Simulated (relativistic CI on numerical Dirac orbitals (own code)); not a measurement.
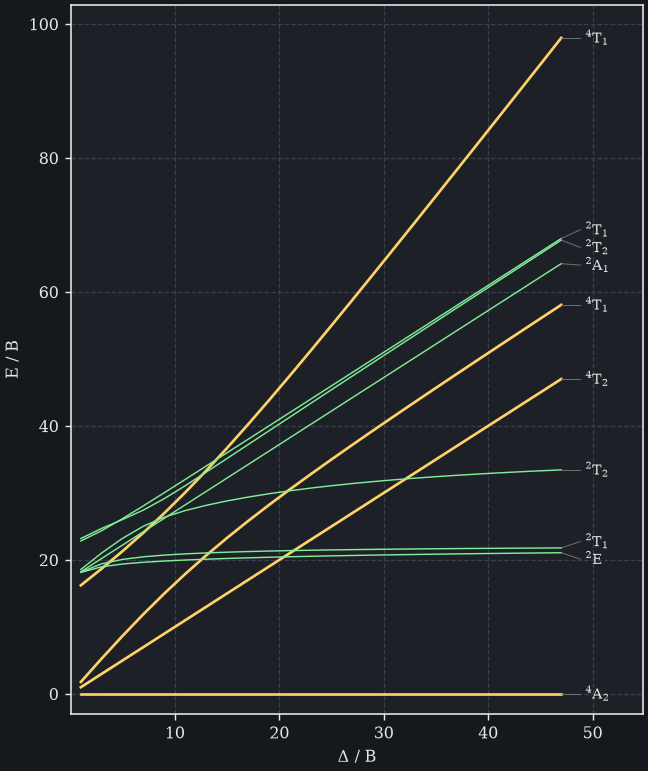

Term energies above the ground term against the cubic field splitting, with B = 660 cm⁻¹, C = 2,910 cm⁻¹. Parametric ligand-field model of a d shell (Racah B and C, crystal field, no spin-orbit coupling), computed by exact diagonalisation. Parity subscripts are left off.

### Which d count and geometry does this diagram belong to?

d³ in an octahedral field (d⁷ in a tetrahedral field gives the same diagram). The ground term is ⁴A₂ over the whole range. At Δ/B = 35.0 the lowest spin-allowed transitions from ⁴A₂ go to ⁴T₂ at 23,100 cm⁻¹ (433 nm), ⁴T₁ at 30,200 cm⁻¹ (332 nm) and ⁴T₁ at 49,000 cm⁻¹ (204 nm).
